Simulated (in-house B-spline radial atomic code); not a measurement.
U⁸⁷⁺ (Z = 92, 5 electrons) in the configuration [He] 2s2 6g1 (open shells shared over both j by 2j + 1). Computed with an in-house B-spline radial code: Dirac-Hartree-Fock, average of configuration, Fermi nucleus, basis-set limit.

```
Z = 92
electrons = 5.0
configuration = [He] 2s2 6g1
hamiltonian = dirac
method = hf
spin_polarised = False
nucleus = fermi
rms_radius = 5.8571
mass_number = 238
atomic_mass = 238.050786936
speed_of_light = 137.035999084
```

Wanted: the large and small radial components of the 2s1/2 spinor.

The spinor has κ = −1: the large component has l = 0 and 1 radial node (r = 0.0166 bohr), the small one has l = 1. The small component carries 3.2 % of the norm; ⟨r⟩ = 0.0545 bohr and the eigenvalue is −32.40 keV.

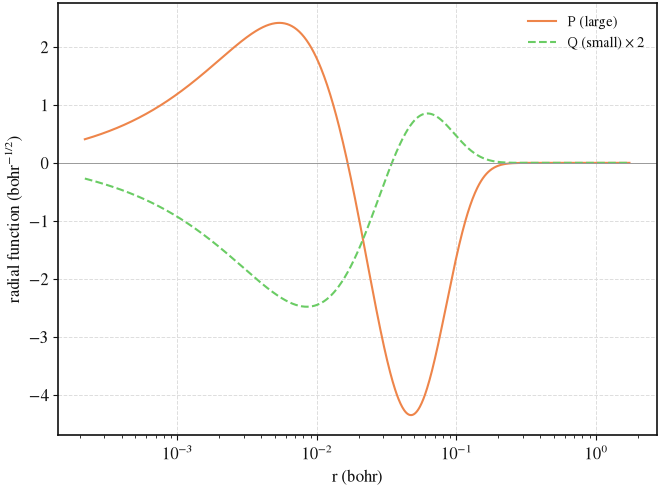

Timing: the calculation behind this needed 0.29 s of wall time on one thread (processor not recorded).
